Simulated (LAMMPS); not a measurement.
# From melt to solid: 85GeO₂–15Li₂O (mol %) glass

78 atoms are held at 4000 K as a melt and then, over the shaded 370 ps, cooled to 300 K at 10 K/ps at fixed volume, with the pair potential of Pedone and co-workers (2006) in LAMMPS; after 10 ps more at zero pressure the cell has 3.66 g/cm³. Dots are single snapshots, and so few atoms make the temperature jump about.

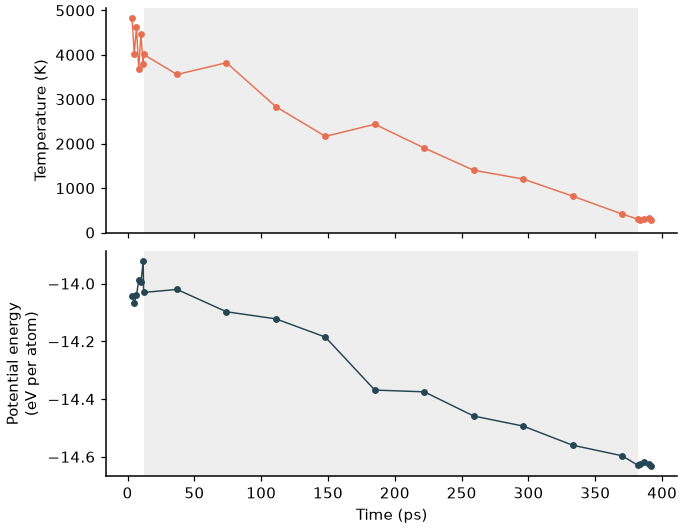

From the melt to the end the potential energy falls by 0.62 eV per atom. Atoms that swing about fixed places lose 3/2 k_B of it for each kelvin, 0.49 eV from the mean 4098 K of the melt to 306 K; the other 0.13 eV goes with the change of structure, and with the wider swings of a melt. 10 K/ps is 1 × 10¹³ K/s, far faster than bulk samples can be quenched.

Unless a measurement is named, the values are calculated.

Measured cost: 63 s on 1 thread of Arm Neoverse V2, shared host (LAMMPS, preparing the cell, Li4Ge11O24, 78 atoms).
